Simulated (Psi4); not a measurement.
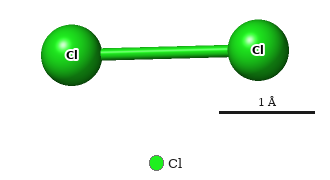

The structure as given in the input (ball-and-stick view, seen at a tilt).

## Polarizability calculation, with input and output: Cl₂

System: Cl₂.
Method: B3LYP/def2-SVP, RKS (Psi4 1.11).

The geometry comes from this level: PBE0-D4/def2-TZVP.

Input file (job.in)
```
memory 1600 mb

molecule {
  0 1
  Cl     0.845690    -0.281600     0.433600
  Cl    -0.845690     0.281600    -0.433600
  symmetry c1
}

set {
  basis def2-SVP
  reference rks
  puream true
  scf_type pk
  dft_radial_points 99
  dft_spherical_points 590
  d_convergence 1e-05
  e_convergence 1e-05
}

properties('b3lyp', properties=['dipole_polarizabilities'])
print_variables()
```

Run on 1 thread of Intel Xeon @ 2.70GHz, 189 GiB of memory available, shared host.

Run as:
```bash
psi4 job.in job.out -n 1
```

The program's output
```
Psi4 1.11 release

   => Loading Basis Set <=

    Name: DEF2-SVP
    Role: ORBITAL
    Keyword: BASIS

         ---------------------------------------------------------
                                   SCF
                              RKS Reference
                        1 Threads,   1525 MiB Core
         ---------------------------------------------------------

  ==> Geometry <==

    Molecular point group: c1
    Full point group: D_inf_h

    Geometry (in Angstrom), charge = 0, multiplicity = 1:

       Center              X                  Y                   Z               Mass
    ------------   -----------------  -----------------  -----------------  -----------------
         CL           0.991210924123    -0.000000000000    -0.000000000000    34.968852682000
         CL          -0.991210924123     0.000000000000     0.000000000000    34.968852682000

  Running in c1 symmetry.

  Rotational constants: A = ************  B =      0.24533  C =      0.24533 [cm^-1]
  Rotational constants: A = ************  B =   7354.84730  C =   7354.84730 [MHz]
  Nuclear repulsion =   77.144132576525436

  Charge       = 0
  Multiplicity = 1
  Electrons    = 34
  Nalpha       = 17
  Nbeta        = 17

  ==> Algorithm <==

  SCF Algorithm Type is PK.
  DIIS enabled.
  MOM disabled.
  Fractional occupation disabled.
  Guess Type is SAD.
  Energy threshold   = 1.00e-05
  Density threshold  = 1.00e-05
  Integral threshold = 1.00e-12

  ==> Primary Basis <==

  Basis Set: DEF2-SVP
    Blend: DEF2-SVP
    Number of shells: 16
    Number of basis functions: 36
    Number of Cartesian functions: 38
    Spherical Harmonics?: true
    Max angular momentum: 2

  ==> DFT Potential <==

   => LibXC <=

    Version 7.1.2

   => Composite Functional: B3LYP <=

    B3LYP Hyb-GGA Exchange-Correlation Functional

    Deriv               =              1
    GGA                 =           TRUE
    Meta                =          FALSE

    Exchange Hybrid     =           TRUE
    MP2 Hybrid          =          FALSE

   => Exchange Functionals <=

    0.0800   Slater exchange
    0.7200         Becke 88

   => Exact (HF) Exchange <=

    0.2000               HF

   => Correlation Functionals <=

    0.1900   Vosko, Wilk & Nusair (VWN5_RPA)
    0.8100   Lee, Yang & Parr

   => LibXC Density Thresholds  <==

    XC_HYB_GGA_XC_B3LYP:  1.00E-15

   => Molecular Quadrature <=

    Radial Scheme          =       TREUTLER
    Pruning Scheme         =           NONE
    Nuclear Scheme         =       TREUTLER

    Blocking Scheme        =         OCTREE
    BS radius alpha        =              1
    Pruning alpha          =              1
    Radial Points          =             99
    Spherical Points       =            590
    Total Points           =         101202
    Total Blocks           =            824
    Max Points             =            255
    Max Functions          =             35
    Weights Tolerance      =       1.00E-15

  ==> Integral Setup <==

  Using in-core PK algorithm.
   Calculation information:
      Number of atoms:                   2
      Number of AO shells:              16
      Number of primitives:             36
      Number of atomic orbitals:        38
      Number of basis functions:        36

      Integral cutoff                 1.00e-12
      Number of threads:                 1

  Performing in-core PK
  Using 444222 doubles for integral storage.
  We computed 8628 shell quartets total.
  Whereas there are 9316 unique shell quartets.

  ==> DiskJK: Disk-Based J/K Matrices <==

    J tasked:                  Yes
    K tasked:                  Yes
    wK tasked:                  No
    Memory [MiB]:             1055
    Schwarz Cutoff:          1E-12

  Cached 100.0% of DFT collocation blocks in 0.087 [GiB].

  Minimum eigenvalue in the overlap matrix is 3.9000232372E-02.
  Reciprocal condition number of the overlap matrix is 1.3924625837E-02.
    Using symmetric orthogonalization.

  ==> Pre-Iterations <==

  SCF Guess: Superposition of Atomic Densities via on-the-fly atomic UHF (no occupation information).

   -------------------------
    Irrep   Nso     Nmo
   -------------------------
     A         36      36
   -------------------------
    Total      36      36
   -------------------------

  ==> Iterations <==

                        Total Energy        Delta E     RMS |[F,P]|

   @RKS iter SAD:  -920.05256875274040   -9.20053e+02   0.00000e+00
   @RKS iter   1:  -920.08164300701560   -2.90743e-02   4.18639e-03 ADIIS/DIIS
   @RKS iter   2:  -920.08895019716203   -7.30719e-03   2.12413e-03 ADIIS/DIIS
   @RKS iter   3:  -920.09161880557497   -2.66861e-03   2.47462e-04 ADIIS/DIIS
   @RKS iter   4:  -920.09165644559664   -3.76400e-05   7.96878e-05 DIIS
   @RKS iter   5:  -920.09166049957662   -4.05398e-06   8.81952e-07 DIIS
  Energy and wave function converged.

  ==> Post-Iterations <==

   Electrons on quadrature grid:
      Ntotal   =   33.9999994085 ; deviation = -5.915e-07

    Orbital Energies [Eh]
    ---------------------

    Doubly Occupied:

       1A   -101.549713     2A   -101.549659     3A     -9.503823
       4A     -9.503781     5A     -7.276649     6A     -7.276550
       7A     -7.260669     8A     -7.260669     9A     -7.260666
      10A     -7.260666    11A     -0.936102    12A     -0.759178
      13A     -0.468848    14A     -0.403599    15A     -0.403599
      16A     -0.297904    17A     -0.297904

    Virtual:

      18A     -0.107630    19A      0.400849    20A      0.519305
      21A      0.554222    22A      0.583192    23A      0.583192
      24A      0.724428    25A      0.724428    26A      0.772300
      27A      0.772300    28A      0.787641    29A      0.787641
      30A      0.804563    31A      0.827182    32A      0.827182
      33A      1.019266    34A      1.019266    35A      1.041271
      36A      1.419209

    Final Occupation by Irrep:
              A
    DOCC [    17 ]
    NA   [    17 ]
    NB   [    17 ]

  @RKS Final Energy:  -920.09166049957662

   => Energetics <=

    Nuclear Repulsion Energy =             77.1441325765254362
    One-Electron Energy =               -1423.5987027585758824
    Two-Electron Energy =                 471.8687744024541644
    DFT Exchange-Correlation Energy =     -45.5058647199803303
    Empirical Dispersion Energy =           0.0000000000000000
    VV10 Nonlocal Energy =                  0.0000000000000000
    Total Energy =                       -920.0916604995766193

Computation Completed

Properties will be evaluated at   0.000000,   0.000000,   0.000000 [a0]

Properties computed using the B3LYP density matrix

 Multipole Moments:

 ------------------------------------------------------------------------------------
     Multipole            Electronic (a.u.)      Nuclear  (a.u.)        Total (a.u.)
 ------------------------------------------------------------------------------------

 L = 1.  Multiply by 2.5417464519 to convert [e a0] to [Debye]
 Dipole X            :         -0.0000000            0.0000000           -0.0000000
 Dipole Y            :         -0.0000000            0.0000000           -0.0000000
 Dipole Z            :          0.0000000            0.0000000            0.0000000
 Magnitude           :                                                    0.0000000

 ------------------------------------------------------------------------------------

         ---------------------------------------------------------
                       CPSCF Linear Response Solver
         ---------------------------------------------------------

   ==> Requested Responses <==

    Dipole polarizabilities

   ==> Coupled-Perturbed RKS Solver <==

    Maxiter             =         100
    Convergence         =   1.000E-06
    Number of equations =           3
   -----------------------------------------------------
     Iter   Residual RMS      Max RMS  Remain  Time [s]
   -----------------------------------------------------
    Guess      2.720e+00    3.101e+00       3         1
        1      6.516e-01    1.042e+00       3         1
        2      8.655e-02    2.101e-01       3         1
        3      1.102e-02    2.507e-02       3         2
        4      8.631e-04    2.199e-03       3         2
        5      3.142e-05    6.607e-05       3         2
        6      8.497e-07    2.016e-06       1         3
        7      1.917e-07    4.176e-08       0         3
   -----------------------------------------------------

    Solver has converged.

   ==> Response Properties <==

    => Dipole polarizabilities <=

              X          Y          Z
    ----- ---------- ---------- ----------
      X     29.66175   -0.00000    0.00000
      Y      0.00000   10.67218   -0.00000
      Z     -0.00000   -0.00000   10.67218

	total time  =          5 seconds =       0.08 minutes

  Variable Map:
  ----------------------------------------------------------------------------
  "CURRENT ENERGY"              =>    -920.091660499577
  "CURRENT REFERENCE ENERGY"    =>    -920.091660499577
  "DD SOLVATION ENERGY"         =>       0.000000000000
  "DFT FUNCTIONAL TOTAL ENERGY" =>    -920.091660499577
  "DFT TOTAL ENERGY"            =>    -920.091660499577
  "DFT VV10 ENERGY"             =>       0.000000000000
  "DFT XC ENERGY"               =>     -45.505864719980
  "DIPOLE POLARIZABILITY XX"    =>      29.661745690346
  "DIPOLE POLARIZABILITY XY"    =>      -0.000000000000
  "DIPOLE POLARIZABILITY XZ"    =>       0.000000000000
  "DIPOLE POLARIZABILITY YX"    =>       0.000000000000
  "DIPOLE POLARIZABILITY YY"    =>      10.672183191165
  "DIPOLE POLARIZABILITY YZ"    =>      -0.000000000000
  "DIPOLE POLARIZABILITY ZX"    =>      -0.000000000000
  "DIPOLE POLARIZABILITY ZY"    =>      -0.000000000000
  "DIPOLE POLARIZABILITY ZZ"    =>      10.672183191166
  "GRID ELECTRONS ALPHA"        =>      16.999999704233
  "GRID ELECTRONS BETA"         =>      16.999999704233
  "GRID ELECTRONS TOTAL"        =>      33.999999408466
  "NUCLEAR REPULSION ENERGY"    =>      77.144132576525
  "ONE-ELECTRON ENERGY"         =>   -1423.598702758576
  "PCM POLARIZATION ENERGY"     =>       0.000000000000
  "PE ENERGY"                   =>       0.000000000000
  "SCF ITERATION ENERGY"        =>    -920.091660499577
  "SCF ITERATIONS"              =>       5.000000000000
  "SCF TOTAL ENERGY"            =>    -920.091660499577
  "TWO-ELECTRON ENERGY"         =>     471.868774402454
  "XC GRID RADIAL POINTS"       =>      99.000000000000
  "XC GRID SPHERICAL POINTS"    =>     590.000000000000
  "XC GRID TOTAL POINTS"        =>  101202.000000000000

  Array Variable Map:
  ----------------------------------------------------------------------------
  "B3LYP DIPOLE"                =>      -0.000000000000 ... 0.000000000000 1 by 3
  "SCF DIPOLE"                  =>      -0.000000000000 ... 0.000000000000 1 by 3
  "SCF TOTAL ENERGIES"          =>    -920.052568752740 ... -920.091660499577 1 by 6

    Psi4 run time: 0:00:04.64
```

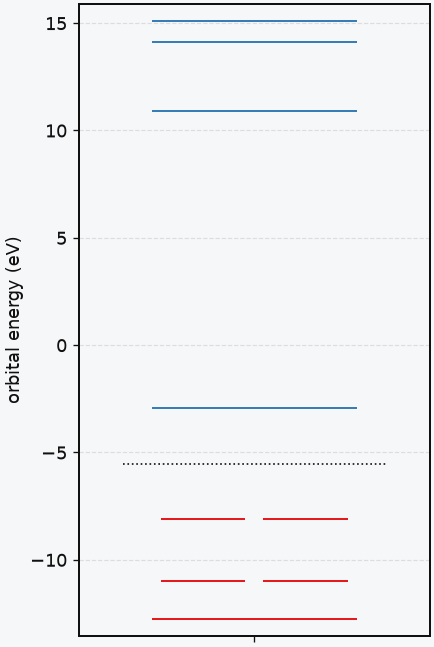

Orbital energies near the frontier; the dotted line parts filled from empty levels, and levels within 0.02 eV of each other stand side by side. Highest filled −8.11 eV, lowest empty −2.93 eV, 5.18 eV apart.

Results in brief

| quantity | value |
| --- | --- |
| outcome | converged |
| total energy | −920.091660 hartree |
| basis functions | 36 |
| HOMO | −8.11 eV |
| LUMO | −2.93 eV |
| dipole moment | 0.00 D |
| wall time | 6.3 s |
| peak memory | 0.29 GiB |
